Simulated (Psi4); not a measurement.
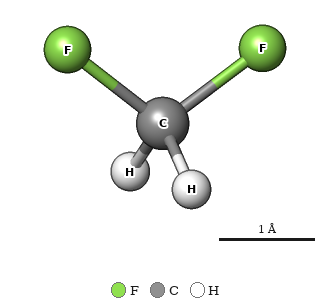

*The starting structure (ball-and-stick view, seen at a tilt).*

## Run report: CH₂F₂, molecular dynamics (part 1 of 2)

System: CH₂F₂, SMILES FCF.
Method: wB97X-D/6-311G**, RKS (Psi4 1.11).

The geometry comes from this level: PBE0-D4/def2-TZVP.

Input (ch2f2_ase.py):
```python
import numpy as np
from ase.calculators.psi4 import Psi4
from ase.io import read
from ase import units
from ase.md.velocitydistribution import MaxwellBoltzmannDistribution, Stationary
from ase.md.verlet import VelocityVerlet

atoms = read('ch2f2.xyz')
calc = Psi4(atoms=atoms, method='wb97x-d', basis='6-311G**', memory='1600MB', num_threads=1, charge=0, multiplicity=1, label='ch2f2')
atoms.calc = calc

MaxwellBoltzmannDistribution(atoms, temperature_K=100.0, rng=np.random.default_rng(682))
Stationary(atoms)
dyn = VelocityVerlet(atoms, 1.0 * units.fs)
def show():
    ep, ek = atoms.get_potential_energy(), atoms.get_kinetic_energy()
    print(f'step {dyn.nsteps:3d}  Epot {ep:14.6f}  Ekin {ek:9.6f}  Etot {ep + ek:14.6f} eV  T {atoms.get_temperature():7.1f} K')
dyn.attach(show)
dyn.run(25)
```

File ch2f2.xyz:
```
5
CH2F2
F     -1.073300     0.191200     0.698300
C      0.010100    -0.016900    -0.082300
F      1.090500    -0.179200     0.713200
H     -0.142700    -0.932900    -0.659500
H      0.165300     0.864200    -0.711100
```

Machine: 1 thread of AMD EPYC (Zen 3), 176 GiB of memory available, shared host.

Command:
```bash
python ch2f2_ase.py
```

Output:
```
gradient() will perform analytic gradient computation.

   => Loading Basis Set <=

    Name: 6-311G**
    Role: ORBITAL
    Keyword: BASIS

   => WB97X-D: Empirical Dispersion <=

    Chai and Head-Gordon Dispersion Correction

        s6 =       1.000000

         ---------------------------------------------------------
                                   SCF
                              RKS Reference
                        1 Threads,   1525 MiB Core
         ---------------------------------------------------------

  ==> Geometry <==

    Molecular point group: c1
    Full point group: C1

    Geometry (in Angstrom), charge = 0, multiplicity = 1:

       Center              X                  Y                   Z               Mass
    ------------   -----------------  -----------------  -----------------  -----------------
         F           -1.093249341508     0.149385925761     0.199144612143    18.998403162730
         C            0.017220224374    -0.025486837858    -0.557188025012    12.000000000000
         F            1.077078808119    -0.129005791644     0.271111180113    18.998403162730
         H           -0.072142545790    -0.978022396902    -1.092901262592     1.007825032230
         H            0.171933300128     0.897306054713    -1.137498617206     1.007825032230

  Running in c1 symmetry.

  Rotational constants: A =      1.65900  B =      0.35614  C =      0.31282 [cm^-1]
  Rotational constants: A =  49735.45895  B =  10676.95801  C =   9378.14573 [MHz]
  Nuclear repulsion =   77.529094608861911

  Charge       = 0
  Multiplicity = 1
  Electrons    = 26
  Nalpha       = 13
  Nbeta        = 13

  ==> Algorithm <==

  SCF Algorithm Type is DF.
  DIIS enabled.
  MOM disabled.
  Fractional occupation disabled.
  Guess Type is SAD.
  Energy threshold   = 1.00e-08
  Density threshold  = 1.00e-08
  Integral threshold = 1.00e-12

  ==> Primary Basis <==

  Basis Set: 6-311G**
    Blend: 6-311G**
    Number of shells: 32
    Number of basis functions: 66
    Number of Cartesian functions: 69
    Spherical Harmonics?: true
    Max angular momentum: 2

  ==> DFT Potential <==

   => LibXC <=

    Version 7.1.2

   => Composite Functional: WB97X-D <=

    wB97X-D Hyb-GGA Exchange-Correlation Functional

    Deriv               =              1
    GGA                 =           TRUE
    Meta                =          FALSE

    Exchange Hybrid     =           TRUE
    MP2 Hybrid          =          FALSE

   => Exchange-Correlation Functionals <=

    1.0000   wB97X-D range-separated functional

   => Exact (HF) Exchange <=

    0.7780            HF,LR [omega = 0.2000]
    0.2220               HF

   => LibXC Density Thresholds  <==

    XC_HYB_GGA_XC_WB97X_D:  1.00E-14

   => Molecular Quadrature <=

    Radial Scheme          =       TREUTLER
    Pruning Scheme         =           NONE
    Nuclear Scheme         =       TREUTLER

    Blocking Scheme        =         OCTREE
    BS radius alpha        =              1
    Pruning alpha          =              1
    Radial Points          =             75
    Spherical Points       =            302
    Total Points           =         109373
    Total Blocks           =            873
    Max Points             =            256
    Max Functions          =             66
    Weights Tolerance      =       1.00E-15

   => Loading Basis Set <=

    Name: (6-311G** AUX)
    Role: JKFIT
    Keyword: DF_BASIS_SCF

  ==> Integral Setup <==

  DFHelper Memory: AOs need 0.030 GiB; user supplied 0.940 GiB.
  SCF_SUBTYPE=INCORE selected. In-core MEM_DF algorithm will be used.
  Using in-core AOs.

  ==> MemDFJK: Density-Fitted J/K Matrices <==

    J tasked:                   Yes
    K tasked:                   Yes
    wK tasked:                  Yes
    Omega:                2.000E-01
    Memory [MiB]:               963
    Algorithm:                 Core
    Schwarz Cutoff:           1E-12
    Mask sparsity (%):       1.1019
    Fitting Condition:        1E-10

   => Auxiliary Basis Set <=

  Basis Set: (6-311G** AUX)
    Blend: CC-PVTZ-JKFIT
    Number of shells: 95
    Number of basis functions: 297
    Number of Cartesian functions: 358
    Spherical Harmonics?: true
    Max angular momentum: 4

  Cached 100.0% of DFT collocation blocks in 0.177 [GiB].

  Minimum eigenvalue in the overlap matrix is 1.2270699668E-02.
  Reciprocal condition number of the overlap matrix is 2.4959534096E-03.
    Using symmetric orthogonalization.

  ==> Pre-Iterations <==

  SCF Guess: Superposition of Atomic Densities via on-the-fly atomic UHF (no occupation information).

   -------------------------
    Irrep   Nso     Nmo
   -------------------------
     A         66      66
   -------------------------
    Total      66      66
   -------------------------

  ==> Iterations <==

                           Total Energy        Delta E     RMS |[F,P]|

   @DF-RKS iter SAD:  -238.53933378754098   -2.38539e+02   0.00000e+00
   @DF-RKS iter   1:  -238.94332908457412   -4.03995e-01   5.53662e-03 DIIS/ADIIS
   @DF-RKS iter   2:  -238.95214024001166   -8.81116e-03   5.39013e-03 DIIS/ADIIS
   @DF-RKS iter   3:  -238.98334893976909   -3.12087e-02   5.11034e-04 DIIS/ADIIS
   @DF-RKS iter   4:  -238.98374382037736   -3.94881e-04   1.30450e-04 DIIS/ADIIS
   @DF-RKS iter   5:  -238.98377584406458   -3.20237e-05   3.40788e-05 DIIS
   @DF-RKS iter   6:  -238.98377793034700   -2.08628e-06   3.85410e-06 DIIS
   @DF-RKS iter   7:  -238.98377795939024   -2.90432e-08   3.04060e-06 DIIS
   @DF-RKS iter   8:  -238.98377797097203   -1.15818e-08   3.67095e-07 DIIS
   @DF-RKS iter   9:  -238.98377797133310   -3.61069e-10   4.36853e-08 DIIS
   @DF-RKS iter  10:  -238.98377797134262   -9.52127e-12   8.60667e-09 DIIS
  Energy and wave function converged.

  ==> Post-Iterations <==

   Electrons on quadrature grid:
      Ntotal   =   25.9999768803 ; deviation = -2.312e-05

    Orbital Energies [Eh]
    ---------------------

    Doubly Occupied:

       1A    -24.804363     2A    -24.803868     3A    -10.443737
       4A     -1.359468     5A     -1.299099     6A     -0.803362
       7A     -0.647463     8A     -0.634493     9A     -0.632568
      10A     -0.512272    11A     -0.497827    12A     -0.489030
      13A     -0.431847

    Virtual:

      14A      0.131716    15A      0.172876    16A      0.196854
      17A      0.231967    18A      0.461472    19A      0.467185
      20A      0.496385    21A      0.511023    22A      0.614597
      23A      0.703800    24A      0.973112    25A      0.981134
      26A      1.003876    27A      1.038220    28A      1.239461
      29A      1.244122    30A      1.249297    31A      1.384041
      32A      1.519310    33A      1.599961    34A      1.630539
      35A      1.639695    36A      1.745898    37A      1.854864
      38A      1.931292    39A      1.948355    40A      2.073390
      41A      2.376674    42A      2.477472    43A      2.484541
      44A      2.704144    45A      2.970248    46A      3.137770
      47A      3.524782    48A      3.864464    49A      3.870055
      50A      3.896011    51A      3.943434    52A      3.953671
      53A      4.145286    54A      4.245007    55A      4.314616
      56A      4.717846    57A      4.895989    58A      6.173650
      59A      6.181410    60A      6.248764    61A      6.303682
      62A      6.447384    63A      6.712587    64A     23.779829
      65A     66.833406    66A     66.906474

    Final Occupation by Irrep:
              A
    DOCC [    13 ]
    NA   [    13 ]
    NB   [    13 ]

  @DF-RKS Final Energy:  -238.98377797134262

   => Energetics <=

    Nuclear Repulsion Energy =             77.5290946088619108
    One-Electron Energy =                -485.2838520053899174
    Two-Electron Energy =                 187.8525319780009113
    DFT Exchange-Correlation Energy =     -19.0811597484877566
    Empirical Dispersion Energy =          -0.0003928043277658
    VV10 Nonlocal Energy =                  0.0000000000000000
    Total Energy =                       -238.9837779713426187

Computation Completed

Properties will be evaluated at   0.000000,   0.000000,   0.000000 [a0]

Properties computed using the SCF density matrix

 Multipole Moments:

 ------------------------------------------------------------------------------------
     Multipole            Electronic (a.u.)      Nuclear  (a.u.)        Total (a.u.)
 ------------------------------------------------------------------------------------

 L = 1.  Multiply by 2.5417464519 to convert [e a0] to [Debye]
 Dipole X            :         -0.0780254            0.1088053            0.0307800
 Dipole Y            :          0.0562751           -0.0948948           -0.0386197
 Dipole Z            :          1.7743248           -2.5345496           -0.7602249
 Magnitude           :                                                    0.7618272

 ------------------------------------------------------------------------------------

	total time  =          4 seconds =       0.07 minutes

         ------------------------------------------------------------
                                   SCF GRAD
         ------------------------------------------------------------

  ==> Geometry <==

    Molecular point group: c1
    Full point group: C1

    Geometry (in Angstrom), charge = 0, multiplicity = 1:

       Center              X                  Y                   Z               Mass
    ------------   -----------------  -----------------  -----------------  -----------------
         F           -1.093249341508     0.149385925761     0.199144612143    18.998403162730
         C            0.017220224374    -0.025486837858    -0.557188025012    12.000000000000
         F            1.077078808119    -0.129005791644     0.271111180113    18.998403162730
         H           -0.072142545790    -0.978022396902    -1.092901262592     1.007825032230
         H            0.171933300128     0.897306054713    -1.137498617206     1.007825032230

  Nuclear repulsion =   77.529094608861911

  ==> Basis Set <==

  Basis Set: 6-311G**
    Blend: 6-311G**
    Number of shells: 32
    Number of basis functions: 66
    Number of Cartesian functions: 69
    Spherical Harmonics?: true
    Max angular momentum: 2

  ==> DFJKGrad: Density-Fitted SCF Gradients <==

    Gradient:                    1
    J tasked:                  Yes
    K tasked:                  Yes
    wK tasked:                 Yes
    Omega:               2.000E-01
    Integrals threads:           1
    Memory [MiB]:             1144
    Schwarz Cutoff:          1E-12
    Fitting Condition:       1E-10

   => Auxiliary Basis Set <=

  Basis Set: (6-311G** AUX)
    Blend: CC-PVTZ-JKFIT
    Number of shells: 95
    Number of basis functions: 297
    Number of Cartesian functions: 358
    Spherical Harmonics?: true
    Max angular momentum: 4

  ==> DFT Potential <==

   => LibXC <=

    Version 7.1.2

   => Composite Functional: WB97X-D <=

    wB97X-D Hyb-GGA Exchange-Correlation Functional

    Deriv               =              1
    GGA                 =           TRUE
    Meta                =          FALSE

    Exchange Hybrid     =           TRUE
    MP2 Hybrid          =          FALSE

   => Exchange-Correlation Functionals <=

    1.0000   wB97X-D range-separated functional

   => Exact (HF) Exchange <=

    0.7780            HF,LR [omega = 0.2000]
    0.2220               HF

   => LibXC Density Thresholds  <==

    XC_HYB_GGA_XC_WB97X_D:  1.00E-14

   => Molecular Quadrature <=

    Radial Scheme          =       TREUTLER
    Pruning Scheme         =           NONE
    Nuclear Scheme         =       TREUTLER

    Blocking Scheme        =         OCTREE
    BS radius alpha        =              1
    Pruning alpha          =              1
    Radial Points          =             75
    Spherical Points       =            302
    Total Points           =         109373
    Total Blocks           =            873
    Max Points             =            256
    Max Functions          =             66
    Weights Tolerance      =       1.00E-15

  -Total Gradient:
     Atom            X                  Y                   Z
    ------   -----------------  -----------------  -----------------
       1        0.003567127380     0.001175386129     0.000159935992
       2       -0.001167339869    -0.006718577062    -0.004066149850
       3       -0.007356888448     0.002613187375    -0.006058929470
       4        0.001301979500    -0.006822007022     0.004943512950
       5        0.003689241329     0.009726739421     0.005506526548

	total time  =          1 seconds =       0.02 minutes
```

Standard output:
```
step   0  Epot   -6503.110628  Ekin  0.060082  Etot   -6503.050546 eV  T    93.0 K
step   1  Epot   -6503.106622  Ekin  0.056243  Etot   -6503.050379 eV  T    87.0 K
step   2  Epot   -6503.096440  Ekin  0.046371  Etot   -6503.050068 eV  T    71.7 K
step   3  Epot   -6503.084254  Ekin  0.034459  Etot   -6503.049795 eV  T    53.3 K
step   4  Epot   -6503.073812  Ekin  0.024177  Etot   -6503.049635 eV  T    37.4 K
step   5  Epot   -6503.067234  Ekin  0.017686  Etot   -6503.049547 eV  T    27.4 K
step   6  Epot   -6503.065517  Ekin  0.016040  Etot   -6503.049477 eV  T    24.8 K
step   7  Epot   -6503.069307  Ekin  0.019841  Etot   -6503.049467 eV  T    30.7 K
step   8  Epot   -6503.078315  Ekin  0.028690  Etot   -6503.049625 eV  T    44.4 K
step   9  Epot   -6503.089909  Ekin  0.039964  Etot   -6503.049945 eV  T    61.8 K
step  10  Epot   -6503.099394  Ekin  0.049153  Etot   -6503.050241 eV  T    76.1 K
step  11  Epot   -6503.102725  Ekin  0.052389  Etot   -6503.050336 eV  T    81.1 K
step  12  Epot   -6503.098989  Ekin  0.048771  Etot   -6503.050218 eV  T    75.5 K
step  13  Epot   -6503.090401  Ekin  0.040407  Etot   -6503.049994 eV  T    62.5 K
step  14  Epot   -6503.080454  Ekin  0.030688  Etot   -6503.049766 eV  T    47.5 K
step  15  Epot   -6503.072175  Ekin  0.022598  Etot   -6503.049578 eV  T    35.0 K
step  16  Epot   -6503.067534  Ekin  0.018116  Etot   -6503.049418 eV  T    28.0 K
step  17  Epot   -6503.067781  Ekin  0.018485  Etot   -6503.049296 eV  T    28.6 K
step  18  Epot   -6503.073515  Ekin  0.024222  Etot   -6503.049293 eV  T    37.5 K
step  19  Epot   -6503.083671  Ekin  0.034186  Etot   -6503.049485 eV  T    52.9 K
step  20  Epot   -6503.094669  Ekin  0.044886  Etot   -6503.049784 eV  T    69.5 K
step  21  Epot   -6503.101800  Ekin  0.051822  Etot   -6503.049978 eV  T    80.2 K
step  22  Epot   -6503.102230  Ekin  0.052281  Etot   -6503.049949 eV  T    80.9 K
step  23  Epot   -6503.096620  Ekin  0.046859  Etot   -6503.049762 eV  T    72.5 K
step  24  Epot   -6503.088060  Ekin  0.038498  Etot   -6503.049562 eV  T    59.6 K
step  25  Epot   -6503.079836  Ekin  0.030394  Etot   -6503.049442 eV  T    47.0 K
```

Cost: the Psi4 run behind this (5 atoms in its input) took 1.9 min of wall time on one thread of AMD EPYC 7R43 (Zen 3). The machine was shared with other jobs.
